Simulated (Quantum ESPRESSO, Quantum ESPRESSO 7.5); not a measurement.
# 1T-PtTe2, 1 layer: a series in biaxial strain

What law, if any, do the results for 1T-PtTe2, 1 layer follow against biaxial strain?

Program: Quantum ESPRESSO 7.5. Level of theory: plane-wave DFT, PBE, GBRV ultrasoft pseudopotentials. Results are calculated unless marked as measured.

### 1. The starting structure

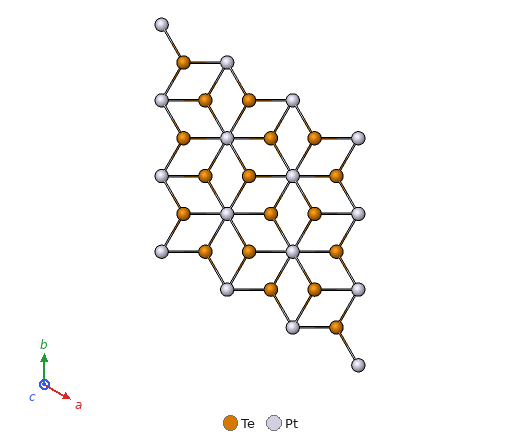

The cell as given, from above (tellurium orange, platinum light grey). 3×3×1 cells are drawn. Some periodic images of atoms are drawn too.

The cell holds 3 atoms: 2 Te and 1 Pt. Its edges and angles: a = 4.020 Å, b = 4.020 Å, c = 17.448 Å, α = 90.0°, β = 90.0°, γ = 120.0°. It derives from PtTe2. Vacuum lies along c.

Set-up: Cell and atoms are first relaxed; each strained cell is then held and the atoms relax in it. A periodic run with 15 Å of vacuum in the starting cell gives the vacuum levels, and bands follow along a path.

Members -2, -1, 0, 1 and 2 took the same steps and show in the table alone.

### 2. Variable-cell relaxation of the reference

What the set-up leaves free in this member is relaxed.

ref.relax.in reads:

```
&control
  prefix = 'ref.relax'
  outdir = './out'
  pseudo_dir = './pseudo'
  nstep = 80
  forc_conv_thr = 0.0004
  calculation = 'vc-relax'
  etot_conv_thr = 1e-06
/
&system
  ibrav = 0
  nat = 3
  ntyp = 2
  ecutwfc = 50
  ecutrho = 250
  occupations = 'smearing'
  smearing = 'fd'
  degauss = 0.004
/
&electrons
  conv_thr = 1e-09
  mixing_beta = 0.4
  electron_maxstep = 120
  mixing_mode = 'plain'
/
&ions
/
&cell
  cell_dofree = '2Dxy'
  press_conv_thr = 0.3
/
ATOMIC_SPECIES
  Te  127.6000  te_pbe_v1.uspp.F.UPF
  Pt  195.0840  pt_pbe_v1.4.uspp.F.UPF
CELL_PARAMETERS angstrom
  4.02000000000000 0.00000000000000 0.00000000000000
  -2.01000000000000 3.48142212321344 0.00000000000000
  0.00000000000000 0.00000000000000 17.44832677557552
ATOMIC_POSITIONS crystal
  Te  0.666666666700 0.333333333300 0.429840642972
  Pt  0.000000000000 0.000000000000 0.500000000000
  Te  0.333333333300 0.666666666700 0.570159357028
K_POINTS automatic
  12 12 1 0 0 0
```

The run is started by

```console
OMP_NUM_THREADS=1 mpirun -n 4 pw.x -nk 4 -in ref.relax.in > ref.relax.out
```

Log:

```text
Program PWSCF v.7.5 starts
[citation notice left out]

     Parallel version (MPI & OpenMP), running on       4 processor cores
     Number of MPI processes:                 4
     Threads/MPI process:                     1

     MPI processes distributed on     1 nodes
[...]
Current dimensions of program PWSCF are:
     Max number of different atomic species (ntypx) = 10
     Max number of k-points (npk) =  40000
     Max angular momentum in pseudopotentials (lmaxx) =  4
     Message from routine setup:
     using ibrav=0 with symmetry is DISCOURAGED, use correct ibrav instead

     K-points division:     npool     =       4
     Subspace diagonalization in iterative solution of the eigenvalue problem:
     a serial algorithm will be used

     G-vector sticks info
     --------------------
     sticks:   dense  smooth     PW     G-vecs:    dense   smooth      PW
     Sum        1003     805    235               109971    78605   12291

     Using Slab Decomposition

     bravais-lattice index     =            0
     lattice parameter (alat)  =       7.5967  a.u.
     unit-cell volume          =    1647.9086 (a.u.)^3
     number of atoms/cell      =            3
     number of atomic types    =            2
     number of electrons       =        28.00
     number of Kohn-Sham states=           18
     kinetic-energy cutoff     =      50.0000  Ry
     charge density cutoff     =     250.0000  Ry
     scf convergence threshold =      1.0E-09
     mixing beta               =       0.4000
     number of iterations used =            8  plain     mixing
     energy convergence thresh.=      1.0E-06
     force convergence thresh. =      4.0E-04
     press convergence thresh. =      3.0E-01
     Exchange-correlation=  SLA  PW   PBX  PBC
                           (   1   4   3   4   0   0   0)
     nstep                     =           80

     celldm(1)=   7.596699  celldm(2)=   0.000000  celldm(3)=   0.000000
     celldm(4)=   0.000000  celldm(5)=   0.000000  celldm(6)=   0.000000

     crystal axes: (cart. coord. in units of alat)
               a(1) = (   1.000000   0.000000   0.000000 )
               a(2) = (  -0.500000   0.866025   0.000000 )
               a(3) = (   0.000000   0.000000   4.340380 )

     reciprocal axes: (cart. coord. in units 2 pi/alat)
               b(1) = (  1.000000  0.577350 -0.000000 )
               b(2) = (  0.000000  1.154701  0.000000 )
               b(3) = (  0.000000 -0.000000  0.230395 )

     PseudoPot. # 1 for Te read from file:
     ./pseudo/te_pbe_v1.uspp.F.UPF
     Pseudo is Ultrasoft + core correction, Zval =  6.0
     Generated by new atomic code, or converted to UPF format
     Using radial grid of  891 points,  5 beta functions with:
                l(1) =   0
                l(2) =   0
                l(3) =   1
                l(4) =   1
                l(5) =   2
     Q(r) pseudized with  6 coefficients,  rinner =    1.800   1.800   1.800
                                                       1.800   1.800

     PseudoPot. # 2 for Pt read from file:
     ./pseudo/pt_pbe_v1.4.uspp.F.UPF
     Pseudo is Ultrasoft + core correction, Zval = 16.0
     Generated by new atomic code, or converted to UPF format
     Using radial grid of  985 points,  6 beta functions with:
                l(1) =   0
                l(2) =   0
                l(3) =   1
                l(4) =   1
                l(5) =   2
                l(6) =   2
     Q(r) pseudized with  8 coefficients,  rinner =    1.300   1.300   1.300
                                                       1.300   1.300

     atomic species   valence    mass     pseudopotential
     Te                6.00   127.60000     Te( 1.00)
     Pt               16.00   195.08400     Pt( 1.00)

     12 Sym. Ops., with inversion, found

   Cartesian axes

     site n.     atom                  positions (alat units)
         1        Te     tau(   1) = (   0.5000000   0.2886751   1.8656716  )
         2        Pt     tau(   2) = (   0.0000000   0.0000000   2.1701899  )
         3        Te     tau(   3) = (  -0.0000000   0.5773503   2.4747082  )

     number of k points=    19  Fermi-Dirac smearing, width (Ry)=  0.0040
                       cart. coord. in units 2pi/alat
        k(    1) = (   0.0000000   0.0000000   0.0000000), wk =   0.0138889
        k(    2) = (   0.0000000   0.0962250   0.0000000), wk =   0.0833333
        k(    3) = (   0.0000000   0.1924501   0.0000000), wk =   0.0833333
        k(    4) = (   0.0000000   0.2886751   0.0000000), wk =   0.0833333
        k(    5) = (   0.0000000   0.3849002   0.0000000), wk =   0.0833333
        k(    6) = (   0.0000000   0.4811252   0.0000000), wk =   0.0833333
        k(    7) = (   0.0000000  -0.5773503   0.0000000), wk =   0.0416667
        k(    8) = (   0.0833333   0.1443376   0.0000000), wk =   0.0833333
        k(    9) = (   0.0833333   0.2405626   0.0000000), wk =   0.1666667
        k(   10) = (   0.0833333   0.3367877   0.0000000), wk =   0.1666667
[...]
k(   19) = (   0.3333333   0.5773503   0.0000000), wk =   0.0277778

     Dense  grid:   109971 G-vectors     FFT dimensions: (  40,  40, 180)

     Smooth grid:    78605 G-vectors     FFT dimensions: (  36,  36, 150)

     Estimated max dynamical RAM per process >     181.46 MB

     Estimated total dynamical RAM >     645.31 MB

     Initial potential from superposition of free atoms

     starting charge      27.4996, renormalised to      28.0000

     negative rho (up, down):  1.845E-01 0.000E+00
     Starting wfcs are   20 randomized atomic wfcs

     total cpu time spent up to now is        1.7 secs

     per-process dynamical memory:    85.9 Mb

     Self-consistent Calculation

     iteration #  1     ecut=    50.00 Ry     beta= 0.40
     Davidson diagonalization with overlap
     ethr =  1.00E-02,  avg # of iterations =  5.5

     negative rho (up, down):  1.732E-01 0.000E+00

     total cpu time spent up to now is        4.0 secs

     total energy              =    -263.06774031 Ry
     estimated scf accuracy    <       1.75948662 Ry

     iteration #  2     ecut=    50.00 Ry     beta= 0.40
[...]
negative rho (up, down):  1.754E-01 0.000E+00

[...]
total energy              =    -263.58407340 Ry
     estimated scf accuracy    <       1.19501087 Ry

     iteration #  3     ecut=    50.00 Ry     beta= 0.40
[...]
negative rho (up, down):  1.734E-01 0.000E+00

[...]
total energy              =    -263.72614937 Ry
[...]
enthalpy           old  =    -263.7517173129 Ry
     enthalpy           new  =    -263.7609089908 Ry

     CASE: enthalpy          _new < enthalpy          _old

     new trust radius        =       0.0727163928 bohr
     new conv_thr            =       0.0000000006 Ry

     new unit-cell volume =   1698.86791 a.u.^3 (   251.74625 Ang^3 )
     density =      2.97011 g/cm^3

CELL_PARAMETERS (angstrom)
   4.081683226  -0.000000000   0.000000000
  -2.040841613   3.534841364   0.000000000
   0.000000000   0.000000000  17.448326776

ATOMIC_POSITIONS (crystal)
Te               0.6666666667        0.3333333333        0.4220997404
Pt               0.0000000000        0.0000000000        0.5000000000
Te               0.3333333333        0.6666666667        0.5779002596

[...]
NEW-OLD atomic charge density approx. for the potential
     New effective cutoffs (rho, wfc):  249.21   49.98

     negative rho (up, down):  1.722E-01 0.000E+00

     total cpu time spent up to now is       69.0 secs

     per-process dynamical memory:    92.9 Mb

[...]
!    total energy              =    -263.76317071 Ry
[...]
Total force =     0.007893     Total SCF correction =     0.000013
[...]
number of bfgs steps    =   3
[...]
new trust radius        =       0.0153693305 bohr
[...]
!    total energy              =    -263.76331268 Ry
[...]
Total force =     0.003498     Total SCF correction =     0.000018
[...]
number of bfgs steps    =   4
[...]
new trust radius        =       0.0169062635 bohr
[...]
!    total energy              =    -263.76348051 Ry
[...]
Total force =     0.000094     Total SCF correction =     0.000010
[...]
number of bfgs steps    =   5
[...]
new trust radius        =       0.0253593953 bohr
[...]
!    total energy              =    -263.76373181 Ry
[...]
Total force =     0.003493     Total SCF correction =     0.000003
[...]
number of bfgs steps    =   6
[...]
new trust radius        =       0.0380390930 bohr
[...]
!    total energy              =    -263.76394953 Ry
[...]
Total force =     0.004367     Total SCF correction =     0.000005
[...]
number of bfgs steps    =   7
[...]
new trust radius        =       0.0189986335 bohr
[...]
!    total energy              =    -263.76401550 Ry
[...]
Total force =     0.002149     Total SCF correction =     0.000014
[...]
number of bfgs steps    =   8
[...]
new trust radius        =       0.0046538812 bohr
[...]
!    total energy              =    -263.76402591 Ry
[...]
Total force =     0.000371     Total SCF correction =     0.000003
[...]
number of bfgs steps    =   9
[...]
new trust radius        =       0.0017803328 bohr
[...]
Self-consistent Calculation

     iteration #  1     ecut=    50.00 Ry     beta= 0.40
     Davidson diagonalization with overlap
     ethr =  1.00E-06,  avg # of iterations =  2.0

     Threshold (ethr) on eigenvalues was too large:
     Diagonalizing with lowered threshold

     Davidson diagonalization with overlap
     ethr =  1.50E-09,  avg # of iterations =  4.1

     negative rho (up, down):  1.725E-01 0.000E+00

     total cpu time spent up to now is      209.9 secs

     total energy              =    -263.76402638 Ry
     estimated scf accuracy    <       0.00000010 Ry

[...]
iteration #  7     ecut=    50.00 Ry     beta= 0.40
[...]
negative rho (up, down):  1.725E-01 0.000E+00

[...]
End of self-consistent calculation

          k = 0.0000 0.0000 0.0000 (  9897 PWs)   bands (ev):

   -53.1984 -53.1984 -53.1402 -12.9208 -11.0181  -5.1605  -5.1530  -5.1530
    -3.4132  -3.4132  -2.0552  -0.8480  -0.2217  -0.2217   2.0785   2.0785
     3.5096   3.8652

          k = 0.0000 0.0959 0.0000 (  9879 PWs)   bands (ev):

   -53.1987 -53.1985 -53.1402 -12.8485 -11.0153  -5.1711  -5.1165  -5.0975
    -3.4775  -3.4463  -2.1976  -0.7362  -0.4613  -0.2821   1.5690   1.9717
     3.7022   4.1240

          k = 0.0000 0.1918 0.0000 (  9873 PWs)   bands (ev):

   -53.1994 -53.1986 -53.1400 -12.6384 -11.0103  -5.2007  -5.0183  -4.9228
    -3.7224  -3.5161  -2.5616  -0.9236  -0.5059  -0.4803   0.7622   1.8012
     4.0802   4.3824

          k = 0.0000 0.2876 0.0000 (  9845 PWs)   bands (ev):

   -53.2004 -53.1989 -53.1399 -12.3138 -11.0116  -5.2237  -4.8956  -4.7373
    -4.1497  -3.5467  -2.8534  -1.4170  -0.9194  -0.6456   0.5766   1.7354
     3.7012   4.5377

          k = 0.0000 0.3835 0.0000 (  9861 PWs)   bands (ev):

   -53.2014 -53.1991 -53.1397 -11.9212 -11.0325  -5.5024  -4.8037  -4.7548
    -4.1190  -3.4533  -2.9463  -2.0775  -1.4419  -1.1185   0.9694   1.7584
     3.1803   4.9636

          k = 0.0000 0.4794 0.0000 (  9826 PWs)   bands (ev):

   -53.2021 -53.1993 -53.1396 -11.5393 -11.0957  -6.0175  -4.7676  -4.5165
    -3.9567  -3.2217  -2.9021  -2.6601  -1.9516  -1.5529   1.3191   1.7995
     2.9393   4.8904

[...]
the Fermi energy is     0.1376 ev

!    total energy              =    -263.76402639 Ry
     estimated scf accuracy    <          3.8E-13 Ry
     smearing contrib. (-TS)   =      -0.00000613 Ry
     internal energy E=F+TS    =    -263.76402026 Ry

     The total energy is F=E-TS. E is the sum of the following terms:
     one-electron contribution =    -742.84690772 Ry
     hartree contribution      =     375.39939124 Ry
     xc contribution           =     -85.73480091 Ry
     ewald contribution        =     189.41829714 Ry

     convergence has been achieved in   7 iterations

     negative rho (up, down):  1.725E-01 0.000E+00

     Forces acting on atoms (cartesian axes, Ry/au):

     atom    1 type  1   force =    -0.00000000    0.00000000    0.00000723
     atom    2 type  2   force =     0.00000000    0.00000000    0.00000000
     atom    3 type  1   force =     0.00000000   -0.00000000   -0.00000723

     Total force =     0.000010     Total SCF correction =     0.000000

     Computing stress (Cartesian axis) and pressure

     negative rho (up, down):  1.725E-01 0.000E+00
          total   stress  (Ry/bohr**3)                   (kbar)     P=       -0.03
   0.00000008   0.00000000  -0.00000000            0.01        0.00       -0.00
   0.00000000   0.00000008  -0.00000000            0.00        0.01       -0.00
   0.00000000   0.00000000  -0.00000085            0.00        0.00       -0.13

     Energy error            =      4.8E-07 Ry
     Gradient error          =      7.2E-06 Ry/Bohr
     Cell gradient error     =      1.2E-02 kbar

     bfgs converged in  11 scf cycles and  10 bfgs steps
     (criteria: energy <  1.0E-06 Ry, force <  4.0E-04 Ry/Bohr, cell <  3.0E-01 kbar)

     End of BFGS Geometry Optimization

     Final enthalpy           =    -263.7640263859 Ry

     File ./out/ref.relax.bfgs deleted, as requested
Begin final coordinates
     new unit-cell volume =   1659.74086 a.u.^3 (   245.94822 Ang^3 )
     density =      3.04013 g/cm^3

CELL_PARAMETERS (angstrom)
   4.034406295  -0.000000000   0.000000000
  -2.017203148   3.493898341   0.000000000
   0.000000000   0.000000000  17.448326776

ATOMIC_POSITIONS (crystal)
Te               0.6666666667        0.3333333333        0.4198899155
Pt               0.0000000000       -0.0000000000        0.5000000000
Te               0.3333333333        0.6666666667        0.5801100845
End final coordinates

     XML data fi
```

The job ended after 4.3 min (4 MPI ranks of Arm Neoverse V1, shared host; peak memory 0.77 GiB; 17 min of CPU time).

Step by step:

```csv
step,energy less that of the first step (eV),largest force (eV/Å),volume (Å³)
1,0.0000,2.2347,244.19
2,-0.2194,1.4149,247.22
3,-0.3444,0.6426,250.09
4,-0.3752,0.1435,251.75
5,-0.3771,0.0636,251.64
6,-0.3794,0.0017,251.03
7,-0.3828,0.0635,249.48
8,-0.3858,0.0794,247.17
9,-0.3867,0.0391,246.03
10,-0.3868,0.0067,245.88
11,-0.3869,0.0002,245.95
12,-0.3870,0.0002,245.95
```

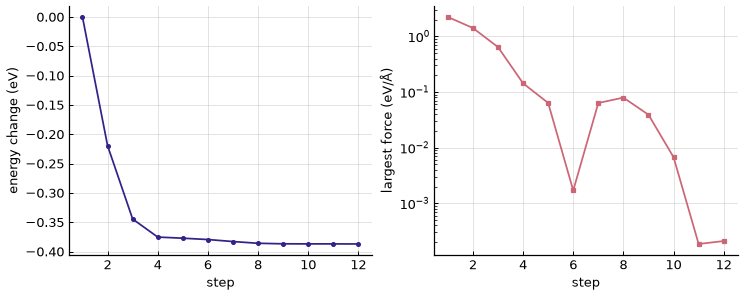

Energy and largest force along the relaxation.

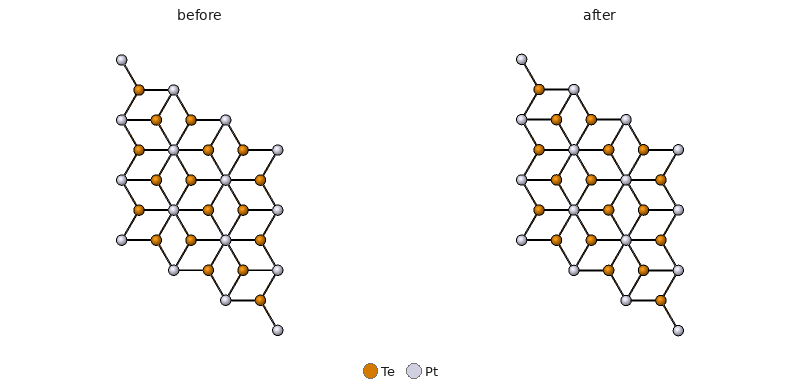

The structure before and after the relaxation, drawn at the same scale.

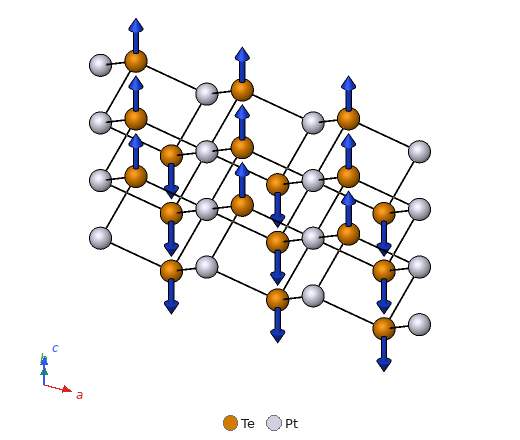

Displacements in the relaxation, exaggerated, measured against the changing cell; the longest in the cell stands for 0.17 Å. 3×3×1 cells are drawn. Some periodic images of atoms are drawn too.

```csv
cell as run,before,after,change
a (Å),4.020,4.034,+0.4 %
b (Å),4.020,4.034,+0.4 %
```

The atoms that moved most (Å, along periodic axes as changes of fractional coordinates times the final cell, across vacuum about the mean position):

```csv
atom,dx,dy,dz,length
Te1,0.000,0.000,-0.174,0.174
Te3,0.000,0.000,0.174,0.174
```

The relaxed structure:

```xyz
3
Lattice="4.0344 0.0000 0.0000 -2.0172 3.4939 0.0000 0.0000 0.0000 17.4483" Properties=species:S:1:pos:R:3
Te    2.0172    1.1646    7.3264
Pt    0.0000    0.0000    8.7242
Te    0.0000    2.3293   10.1220
```

 The last row is no step: it is a fresh SCF in the final cell with a new plane-wave basis, -0 meV from the row before.

Numbers from this step:

```
free energy  : -3588.6925 eV
Fermi energy : 0.1375 eV
```

[end of part 1 of 6]

[Logs are printed without paths, hosts, clocks, repeated set-up lines and the standing remarks that a program may print on its own settings, such as how far it seeks lower states.]

[Hosts, paths, dates, database ids (printed as entryN), source tags and the programs' standing remarks are cut or masked in the printed files.]

[Maps of the electrostatic potential energy from the unnamed code leave out the sawtooth potential of an applied field or a dipole correction, so their vacuum need not be flat; planar profiles and work functions include it.]
